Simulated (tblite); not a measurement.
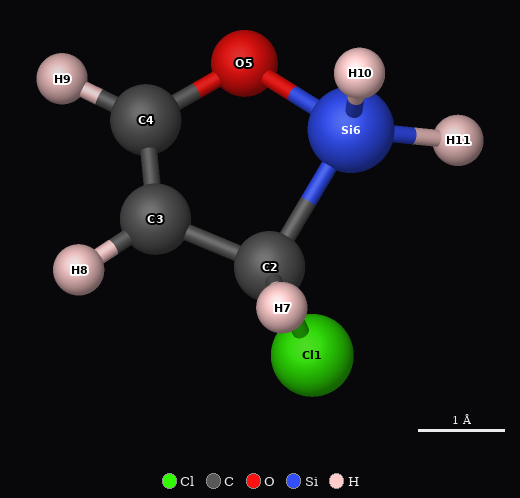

The structure as given in the input (ball-and-stick view, seen on its broad side; atoms are numbered from 1 in the order of the input).

# C₃H₅ClOSi: geometry relaxation (part 1 of 2)

System: C₃H₅ClOSi.
Method: GFN2-xTB geometry optimisation, gas phase (tblite 0.8.0).

It belongs to a series of runs on one base structure; here: ring closed by a new O-C bond.

**Input**
```
{"job": {"kind": "relax", "xc": "GFN2-xTB", "basis": "xTB"}, "charge": 0, "multiplicity": 1}
Cl     0.054000    -1.433400    -1.930100
C      0.042600    -1.013000    -0.213900
C     -1.120000    -0.210200     0.155300
C     -1.013200     1.073100     0.153700
O      0.211700     1.602400    -0.154100
Si     1.349800     0.286500     0.096700
H      0.204800    -1.891800     0.443400
H     -2.086300    -0.713900     0.408100
H     -1.852300     1.741300     0.422200
H      1.808000     0.289000     1.482100
H      2.406300     0.272700    -0.889300
```

The first line tells a small driver script what to run in tblite; the rest is the geometry in Å.

Hardware: 1 CPU thread, shared host.

Launch command:
```bash
OMP_NUM_THREADS=1 python <driver script> task.json out
```

**Output**
```
step      E/eV     max force
  0    -525.68982    4.214
  1    -525.85758    2.981
  2    -525.97799    0.795
  3    -526.03422    0.800
  4    -526.06183    0.620
  5    -526.09866    0.434
  6    -526.11095    0.382
  7    -526.12601    0.316
  8    -526.13692    0.357
  9    -526.14862    0.300
 10    -526.15758    0.238
 11    -526.16365    0.168
 12    -526.16798    0.179
 13    -526.17298    0.231
 14    -526.17906    0.250
 15    -526.18448    0.195
 16    -526.18780    0.142
 17    -526.19006    0.141
 18    -526.19273    0.184
 19    -526.19711    0.262
 20    -526.20288    0.254
 21    -526.20812    0.224
 22    -526.21203    0.142
 23    -526.21524    0.197
 24    -526.21848    0.240
 25    -526.22147    0.178
 26    -526.22314    0.091
 27    -526.22403    0.091
 28    -526.22496    0.092
 29    -526.22610    0.112
 30    -526.22720    0.083
 31    -526.22814    0.086
 32    -526.22907    0.094
 33    -526.23013    0.110
 34    -526.23123    0.102
 35    -526.23203    0.069
 36    -526.23243    0.055
 37    -526.23268    0.043
 38    -526.23290    0.047
 39    -526.23304    0.027
 40    -526.23310    0.016
 41    -526.23313    0.016
 42    -526.23315    0.018
 43    -526.23317    0.016
 44    -526.23319    0.009
```

**Trajectory as extended XYZ (Å, eV, eV/Å), 45 frames, from step=0 to step=44**
```
11
Properties=species:S:1:pos:R:3:forces:R:3 step=0 energy=-525.68982
Cl    0.0540   -1.4334   -1.9301   -0.1780  -0.3930  -0.3600
C     0.0426   -1.0130   -0.2139    0.8570  -0.6490   1.1630
C    -1.1200   -0.2102    0.1553   -2.8020  -3.1050   0.5140
C    -1.0132    1.0731    0.1537   -0.0370   2.5180   0.0480
O     0.2117    1.6024   -0.1541    0.9130  -1.1480   0.6740
Si    1.3498    0.2865    0.0967    0.1260   2.0150  -0.4530
H     0.2048   -1.8918    0.4434   -0.4890   0.0840  -0.7870
H    -2.0863   -0.7139    0.4081    0.8580   0.4790  -0.3610
H    -1.8523    1.7413    0.4222    0.8950  -0.1120  -0.3690
H     1.8080    0.2890    1.4821   -0.0900   0.0990   0.0540
H     2.4063    0.2727   -0.8893   -0.0520   0.2110  -0.1230
11
Properties=species:S:1:pos:R:3:forces:R:3 step=1 energy=-525.85758
Cl    0.0514   -1.4390   -1.9353   -0.1160  -0.3200  -0.1060
C     0.0548   -1.0222   -0.1973    0.0270   0.3130   0.6310
C    -1.1600   -0.2546    0.1626    0.5110   2.4200  -0.1490
C    -1.0137    1.1090    0.1544   -0.0370  -2.9800  -0.0740
O     0.2248    1.5860   -0.1445    0.5880  -0.5870   0.5300
Si    1.3516    0.3153    0.0902   -0.0350   1.1720  -0.1750
H     0.1978   -1.8906    0.4322   -0.2210  -0.4750  -0.3460
H    -2.0740   -0.7071    0.4029   -0.9050  -0.4940   0.0760
H    -1.8395    1.7397    0.4169    0.2510   0.5750  -0.1670
H     1.8067    0.2904    1.4828   -0.0760   0.1330  -0.0330
H     2.4055    0.2757   -0.8910    0.0110   0.2430  -0.1870
11
Properties=species:S:1:pos:R:3:forces:R:3 step=2 energy=-525.97799
Cl    0.0495   -1.4438   -1.9377   -0.1200  -0.2280   0.1380
C     0.0581   -1.0211   -0.1864   -0.0890   0.5540   0.2680
C    -1.1643   -0.2395    0.1628    0.3410   0.3180  -0.1250
C    -1.0143    1.0859    0.1538   -0.0120  -0.7950   0.0080
O     0.2343    1.5757   -0.1365    0.1470  -0.3950   0.4740
Si    1.3517    0.3349    0.0868    0.0920   0.6720  -0.0470
H     0.1937   -1.8954    0.4257   -0.1970  -0.5350  -0.1900
H    -2.0807   -0.7107    0.4025   -0.5980  -0.3010  -0.0110
H    -1.8336    1.7455    0.4138    0.4910   0.3180  -0.2520
H     1.8056    0.2922    1.4827   -0.0630   0.1420  -0.0740
H     2.4055    0.2791   -0.8935    0.0080   0.2500  -0.1890
11
Properties=species:S:1:pos:R:3:forces:R:3 step=3 energy=-526.03422
Cl    0.0458   -1.4513   -1.9361   -0.1060  -0.1220   0.2940
C     0.0592   -1.0100   -0.1744    0.0760   0.0960   0.0940
C    -1.1655   -0.2376    0.1615   -0.1800  -0.7790   0.0280
C    -1.0148    1.0695    0.1540    0.0720   0.3990   0.0500
O     0.2425    1.5609   -0.1218   -0.3010   0.1520   0.3230
Si    1.3542    0.3607    0.0836    0.3480  -0.0540   0.0870
H     0.1868   -1.9086    0.4176   -0.1750  -0.2260  -0.2300
H    -2.0936   -0.7171    0.4011   -0.1770  -0.0940  -0.1360
H    -1.8184    1.7538    0.4062    0.4740   0.2140  -0.2530
H     1.8036    0.2961    1.4811   -0.0230   0.1530  -0.0760
H     2.4055    0.2862   -0.8987   -0.0070   0.2610  -0.1810
11
Properties=species:S:1:pos:R:3:forces:R:3 step=4 energy=-526.06183
Cl    0.0424   -1.4569   -1.9311   -0.0820  -0.0720   0.3060
C     0.0618   -1.0050   -0.1664    0.0880  -0.1030  -0.0030
C    -1.1696   -0.2446    0.1615   -0.1750  -0.5900   0.0740
C    -1.0138    1.0634    0.1547    0.0170   0.3620   0.0710
O     0.2421    1.5568   -0.1097   -0.3170   0.3030   0.2380
Si    1.3610    0.3723    0.0833    0.2670  -0.3290   0.1030
H     0.1807   -1.9176    0.4095   -0.1230  -0.1170  -0.1870
H    -2.1026   -0.7218    0.3982   -0.0710  -0.0660  -0.1680
H    -1.8045    1.7618    0.3989    0.3560   0.1930  -0.2220
H     1.8023    0.3005    1.4792    0.0280   0.1550  -0.0180
H     2.4054    0.2938   -0.9041    0.0110   0.2630  -0.1950
11
Properties=species:S:1:pos:R:3:forces:R:3 step=5 energy=-526.09866
Cl    0.0351   -1.4677   -1.9162   -0.0310  -0.0120   0.2000
C     0.0676   -1.0001   -0.1533    0.0040  -0.3400  -0.1010
C    -1.1776   -0.2601    0.1633   -0.0710  -0.0300   0.1300
C    -1.0127    1.0534    0.1575   -0.0640   0.1020   0.0870
O     0.2358    1.5571   -0.0846    0.0020   0.1630   0.1340
Si    1.3766    0.3831    0.0849   -0.1270  -0.4150   0.0180
H     0.1683   -1.9351    0.3921   -0.0100   0.0090  -0.0520
H    -2.1201   -0.7320    0.3898    0.1020  -0.0320  -0.2100
H    -1.7747    1.7803    0.3819    0.0510   0.1590  -0.1380
H     1.8014    0.3113    1.4766    0.1300   0.1430   0.1230
H     2.4057    0.3126   -0.9179    0.0160   0.2530  -0.1900
11
Properties=species:S:1:pos:R:3:forces:R:3 step=6 energy=-526.11095
Cl    0.0318   -1.4721   -1.9075   -0.0210  -0.0120   0.0910
C     0.0694   -1.0032   -0.1501   -0.0920  -0.2520  -0.0970
C    -1.1810   -0.2654    0.1659    0.0450   0.1560   0.1030
C    -1.0133    1.0502    0.1600   -0.0260   0.0160   0.0750
O     0.2341    1.5590   -0.0728    0.1140  -0.0060   0.1070
Si    1.3798    0.3811    0.0856   -0.1840  -0.3340  -0.0190
H     0.1635   -1.9419    0.3849    0.0310  -0.0320   0.0470
H    -2.1254   -0.7366    0.3833    0.1090  -0.0350  -0.2010
H    -1.7629    1.7899    0.3733   -0.0750   0.1360  -0.0990
H     1.8032    0.3177    1.4776    0.1460   0.1250   0.1200
H     2.4060    0.3238   -0.9262   -0.0440   0.2400  -0.1280
11
Properties=species:S:1:pos:R:3:forces:R:3 step=7 energy=-526.12601
Cl    0.0273   -1.4777   -1.8952   -0.0260  -0.0330  -0.0990
C     0.0686   -1.0113   -0.1485   -0.1570  -0.0810  -0.0050
C    -1.1830   -0.2693    0.1710    0.0980   0.2730   0.0460
C    -1.0140    1.0481    0.1647    0.0400  -0.0150   0.0540
O     0.2344    1.5604   -0.0560    0.2070  -0.2270   0.0740
Si    1.3800    0.3712    0.0862   -0.1170  -0.1520  -0.0180
H     0.1586   -1.9516    0.3780    0.0530  -0.0900   0.1580
H    -2.1297   -0.7431    0.3708    0.1020  -0.0210  -0.1750
H    -1.7504    1.8046    0.3606   -0.1730   0.0600  -0.0580
H     1.8087    0.3284    1.4812    0.1320   0.0830   0.0350
H     2.4049    0.3430   -0.9387   -0.1580   0.2040  -0.0120
11
Properties=species:S:1:pos:R:3:forces:R:3 step=8 energy=-526.13692
Cl    0.0237   -1.4820   -1.8881   -0.0430  -0.0520  -0.2110
C     0.0651   -1.0193   -0.1480   -0.1410   0.0440   0.0940
C    -1.1832   -0.2688    0.1758    0.0910   0.2290  -0.0170
C    -1.0137    1.0488    0.1692    0.0820   0.0120   0.0330
O     0.2379    1.5578   -0.0431    0.1930  -0.2960   0.0500
Si    1.3781    0.3595    0.0866    0.0130  -0.0200   0.0250
H     0.1562   -1.9598    0.3764    0.0350  -0.1000   0.1970
H    -2.1298   -0.7476    0.3582    0.0620   0.0000  -0.1410
H    -1.7451    1.8158    0.3504   -0.1700  -0.0210  -0.0360
H     1.8154    0.3375    1.4845    0.1070   0.0380  -0.0570
H     2.4009    0.3607   -0.9478   -0.2290   0.1640   0.0630
11
Properties=species:S:1:pos:R:3:forces:R:3 step=9 energy=-526.14862
Cl    0.0189   -1.4874   -1.8847   -0.0630  -0.0560  -0.2340
C     0.0590   -1.0283   -0.1459   -0.0520   0.1230   0.1680
C    -1.1824   -0.2651    0.1807    0.0380   0.0800  -0.0830
C    -1.0119    1.0519    0.1748    0.1030   0.0420   0.0030
O     0.2450    1.5503   -0.0287    0.1150  -0.2290   0.0250
Si    1.3765    0.3449    0.0880    0.1480   0.0740   0.0840
H     0.1546   -1.9695    0.3789   -0.0140  -0.0560   0.1820
H    -2.1278   -0.7519    0.3416    0.0010   0.0380  -0.0980
H    -1.7431    1.8268    0.3390   -0.1030  -0.1080  -0.0180
H     1.8249    0.3480    1.4868    0.0850  -0.0190  -0.1320
H     2.3918    0.3829   -0.9563   -0.2580   0.1120   0.1030
11
Properties=species:S:1:pos:R:3:forces:R:3 step=10 energy=-526.15758
Cl    0.0141   -1.4924   -1.8865   -0.0690  -0.0360  -0.1350
C     0.0537   -1.0340   -0.1415    0.0500   0.1130   0.1490
C    -1.1816   -0.2607    0.1831   -0.0060  -0.0640  -0.1170
C    -1.0089    1.0555    0.1793    0.0830   0.0330  -0.0260
O     0.2528    1.5410   -0.0176    0.0230  -0.0650   0.0120
Si    1.3775    0.3341    0.0907    0.1770   0.0770   0.1140
H     0.1531   -1.9772    0.3844   -0.0650   0.0190   0.1280
H    -2.1255   -0.7541    0.3267   -0.0520   0.0710  -0.0640
H    -1.7440    1.8328    0.3299   -0.0160  -0.1580  -0.0090
H     1.8342    0.3556    1.4864    0.0900  -0.0630  -0.1280
H     2.3801    0.4021   -0.9609   -0.2140   0.0720   0.0750
11
Properties=species:S:1:pos:R:3:forces:R:3 step=11 energy=-526.16365
Cl    0.0096   -1.4963   -1.8901   -0.0570  -0.0080   0.0080
C     0.0513   -1.0360   -0.1358    0.1070   0.0470   0.0640
C    -1.1812   -0.2581    0.1825   -0.0190  -0.1240  -0.1110
C    -1.0054    1.0576    0.1817    0.0420  -0.0110  -0.0460
O     0.2587    1.5336   -0.0101   -0.0310   0.0820   0.0120
Si    1.3810    0.3284    0.0946    0.0930   0.0380   0.1010
H     0.1508   -1.9816    0.3905   -0.0920   0.0820   0.0740
H    -2.1249   -0.7541    0.3156   -0.0760   0.0880  -0.0490
H    -1.7451    1.8337    0.3239    0.0400  -0.1610  -0.0040
H     1.8424    0.3593    1.4839    0.1180  -0.0850  -0.0540
H     2.3682    0.4162   -0.9627   -0.1250   0.0530   0.0040
11
Properties=species:S:1:pos:R:3:forces:R:3 step=12 energy=-526.16798
Cl    0.0053   -1.4994   -1.8922   -0.0330   0.0110   0.1140
C     0.0516   -1.0364   -0.1305    0.1010  -0.0190  -0.0240
C    -1.1811   -0.2580    0.1800   -0.0090  -0.1060  -0.0830
C    -1.0022    1.0577    0.1824    0.0060  -0.0580  -0.0570
O     0.2626    1.5298   -0.0042   -0.0420   0.1430   0.0200
Si    1.3850    0.3258    0.0990   -0.0160   0.0180   0.0570
H     0.1473   -1.9835    0.3960   -0.0890   0.1080   0.0430
H    -2.1264   -0.7527    0.3069   -0.0700   0.0900  -0.0460
H    -1.7448    1.8316    0.3194    0.0500  -0.1370   0.0000
H     1.8504    0.3604    1.4814    0.1490  -0.0930   0.0360
H     2.3577    0.4273   -0.9642   -0.0460   0.0420  -0.0600
11
Properties=species:S:1:pos:R:3:forces:R:3 step=13 energy=-526.17298
Cl   -0.0004   -1.5030   -1.8920    0.0050   0.0200   0.1930
C     0.0536   -1.0372   -0.1247    0.0490  -0.0710  -0.1100
C    -1.1809   -0.2596    0.1755    0.0090  -0.0430  -0.0410
C    -0.9984    1.0561    0.1822   -0.0270  -0.0950  -0.0640
O     0.2664    1.5276    0.0040   -0.0400   0.1440   0.0350
Si    1.3892    0.3235    0.1051   -0.1100   0.0250  -0.0090
H     0.1413   -1.9842    0.4030   -0.0640   0.1010   0.0270
H    -2.1300   -0.7495    0.2953   -0.0440   0.0810  -0.0500
H    -1.7431    1.8271    0.3137    0.0280  -0.0920   0.0060
H     1.8631    0.3601    1.4795    0.1720  -0.1000   0.1180
H     2.3445    0.4418   -0.9676    0.0220   0.0280  -0.1060
11
Properties=species:S:1:pos:R:3:forces:R:3 step=14 energy=-526.17906
Cl   -0.0079   -1.5076   -1.8879    0.0550   0.0090   0.2200
C     0.0567   -1.0393   -0.1192   -0.0320  -0.0910  -0.1610
C    -1.1802   -0.2626    0.1689    0.0210   0.0410   0.0090
C    -0.9937    1.0524    0.1807   -0.0560  -0.0980  -0.0590
O     0.2707    1.5271    0.0157   -0.0340   0.0900   0.0550
Si    1.3928    0.3209    0.1129   -0.1440   0.0560  -0.0730
H     0.1322   -1.9837    0.4131   -0.0180   0.0620   0.0180
H    -2.1355   -0.7440    0.2788   -0.0030   0.0590  -0.0540
H    -1.7403    1.8196    0.3061   -0.0210  -0.0250   0.0140
H     1.8832    0.3580    1.4791    0.1690  -0.1080   0.1500
H     2.3273    0.4618   -0.9742    0.0640   0.0040  -0.1180
11
Properties=species:S:1:pos:R:3:forces:R:3 step=15 energy=-526.18448
Cl   -0.0140   -1.5119   -1.8803    0.0950  -0.0250   0.1680
C     0.0590   -1.0425   -0.1169   -0.0840  -0.0580  -0.1300
C    -1.1791   -0.2654    0.1622    0.0130   0.0920   0.0400
C    -0.9900    1.0481    0.1781   -0.0700  -0.0440  -0.0370
O     0.2738    1.5282    0.0278   -0.0310   0.0120   0.0720
Si    1.3945    0.3196    0.1194   -0.0920   0.0840  -0.0870
H     0.1231   -1.9818    0.4238    0.0280   0.0110   0.0140
H    -2.1407   -0.7370    0.2618    0.0260   0.0250  -0.0560
H    -1.7384    1.8111    0.2994   -0.0750   0.0410   0.0190
H     1.9061    0.3532    1.4810    0.1250  -0.1140   0.0870
H     2.3111    0.4810   -0.9822    0.0660  -0.0240  -0.0880
11
Properties=species:S:1:pos:R:3:forces:R:3 step=16 energy=-526.18780
Cl   -0.0154   -1.5144   -1.8730    0.1050  -0.0630   0.0720
C     0.0593   -1.0449   -0.1182   -0.0710   0.0060  -0.0330
C    -1.1784   -0.2663    0.1586   -0.0060   0.0800   0.0360
C    -0.9892    1.0457    0.1754   -0.0690   0.0300  -0.0060
O     0.2743    1.5300    0.0350   -0.0290  -0.0290   0.0750
Si    1.3941    0.3207    0.1218   -0.0160   0.0730  -0.0520
H     0.1186   -1.9794    0.4305    0.0500  -0.0170   0.0100
H    -2.1431   -0.7319    0.2518    0.0210  -0.0050  -0.0530
H    -1.7393    1.8057    0.2967   -0.0980   0.0740   0.0170
H     1.9215    0.3473    1.4833    0.0690  -0.1120  -0.0140
H     2.3032    0.4902   -0.9879    0.0440  -0.0370  -0.0510
11
Properties=species:S:1:pos:R:3:forces:R:3 step=17 energy=-526.19006
Cl   -0.0135   -1.5166   -1.8675    0.0960  -0.0880  -0.0130
C     0.0583   -1.0460   -0.1202   -0.0250   0.0600   0.0660
C    -1.1783   -0.2657    0.1574   -0.0270   0.0420   0.0130
C    -0.9906    1.0455    0.1736   -0.0590   0.0820   0.0220
O     0.2732    1.5313    0.0392   -0.0270  -0.0260   0.0690
Si    1.3932    0.3230    0.1218    0.0400   0.0350  -0.0140
H     0.1175   -1.9776    0.4340    0.0520  -0.0150   0.0050
H    -2.1437   -0.7290    0.2465   -0.0010  -0.0250  -0.0490
H    -1.7421    1.8039    0.2964   -0.0940   0.0780   0.0110
H     1.9303    0.3412    1.4843    0.0270  -0.1030  -0.0920
H     2.3010    0.4926   -0.9915    0.0170  -0.0390  -0.0190
11
Properties=species:S:1:pos:R:3:forces:R:3 step=18 energy=-526.19273
Cl   -0.0092   -1.5207   -1.8617    0.0800  -0.1020  -0.0820
C     0.0568   -1.0460   -0.1210    0.0330   0.1010   0.1500
C    -1.1789   -0.2639    0.1566   -0.0490  -0.0050  -0.0190
C    -0.9935    1.0467    0.1723   -0.0410   0.1110   0.0520
O     0.2715    1.5324    0.0453   -0.0280   0.0030   0.0610
Si    1.3927    0.3261    0.1213    0.0790  -0.0150   0.0150
H     0.1176   -1.9761    0.4374    0.0440   0.0070   0.0010
H    -2.1444   -0.7267    0.2399   -0.0260  -0.0390  -0.0420
H    -1.7469    1.8040    0.2964   -0.0690   0.0660   0.0030
H     1.9401    0.3327    1.4837   -0.0080  -0.0880  -0.1540
H     2.2995    0.4942   -0.9960   -0.0150  -0.0380   0.0140
11
Properties=species:S:1:pos:R:3:forces:R:3 step=19 energy=-526.19711
Cl   -0.0010   -1.5305   -1.8530    0.0580  -0.1030  -0.1310
C     0.0550   -1.0447   -0.1188    0.0960   0.1270   0.2080
C    -1.1808   -0.2606    0.1546   -0.0720  -0.0600  -0.0620
C    -0.9989    1.0500    0.1713   -0.0070   0.1160   0.0920
O     0.2689    1.5338    0.0584   -0.0260   0.0490   0.0520
Si    1.3934    0.3307    0.1209    0.0920  -0.0780   0.0360
H     0.1178   -1.9737    0.4438    0.0290   0.0530   0.0010
H    -2.1465   -0.7235    0.2262   -0.0500  -0.0520  -0.0310
H    -1.7559    1.8057    0.2953   -0.0180   0.0410  -0.0100
H     1.9583    0.3167    1.4797   -0.0470  -0.0590  -0.2120
H     2.2951    0.4986   -1.0043   -0.0550  -0.0340   0.0580
11
Properties=species:S:1:pos:R:3:forces:R:3 step=20 energy=-526.20288
Cl    0.0110   -1.5474   -1.8418    0.0390  -0.0790  -0.1180
C     0.0538   -1.0410   -0.1114    0.1230   0.1160   0.1780
C    -1.1846   -0.2559    0.1500   -0.0790  -0.0940  -0.0990
C    -1.0061    1.0553    0.1715    0.0380   0.0770   0.1290
O     0.2658    1.5359    0.0808   -0.0170   0.0820   0.0460
Si    1.3959    0.3358    0.1214    0.0500  -0.1170   0.0390
H     0.1175   -1.9697    0.4543    0.0110   0.1100   0.0120
H    -2.1513   -0.7195    0.2030   -0.0530  -0.0570  -0.0200
H    -1.7687    1.8087    0.2920    0.0560   0.0090  -0.0240
H     1.9867    0.2928    1.4705   -0.0800  -0.0180  -0.2400
H     2.2855    0.5076   -1.0163   -0.0870  -0.0300   0.0980
11
Properties=species:S:1:pos:R:3:forces:R:3 step=21 energy=-526.20812
Cl    0.0226   -1.5654   -1.8324    0.0320  -0.0370  -0.0400
C     0.0542   -1.0359   -0.1013    0.0770   0.0610   0.0520
C    -1.1893   -0.2520    0.1435   -0.0490  -0.0750  -0.1030
C    -1.0119    1.0603    0.1741    0.0630   0.0040   0.1350
O     0.2634    1.5383    0.1046   -0.0010   0.0710   0.0480
Si    1.3990    0.3390    0.1228   -0.0370  -0.0950   0.0150
H     0.1168   -1.9643    0.4656    0.0010   0.1410   0.0340
H    -2.1571   -0.7164    0.1788   -0.0270  -0.0490  -0.0140
H    -1.7797    1.8116    0.2876    0.1180  -0.0130  -0.0270
H     2.0143    0.2697    1.4576   -0.0850   0.0170  -0.2070
H     2.2731    0.5178   -1.0268   -0.0910  -0.0260   0.1070
11
Properties=species:S:1:pos:R:3:forces:R:3 step=22 energy=-526.21203
Cl    0.0306   -1.5783   -1.8270    0.0350  -0.0030   0.0420
C     0.0556   -1.0314   -0.0935   -0.0050  -0.0050  -0.0850
C    -1.1929   -0.2502    0.1370   -0.0020  -0.0200  -0.0730
C    -1.0141    1.0630    0.1784    0.0550  -0.0640   0.1050
O     0.2624    1.5404    0.1219    0.0150   0.0320   0.0560
Si    1.4003    0.3396    0.1242   -0.1160  -0.0330  -0.0280
H     0.1160   -1.9583    0.4745    0.0010   0.1310   0.0560
H    -2.1616   -0.7153    0.1616    0.0080  -0.0360  -0.0160
H    -1.7847    1.8132    0.2837    0.1370  -0.0120  -0.0170
H     2.0318    0.2548    1.4448   -0.0590   0.0310  -0.1210
H     2.2621    0.5251   -1.0318   -0.0680  -0.0200   0.0800
```

The GFN2-xTB geometry optimisation behind this (11 atoms in its input) took 0.27 s of wall time on one thread of Arm Neoverse V1, with a peak memory of 0.18 GiB. The machine was shared with other jobs.
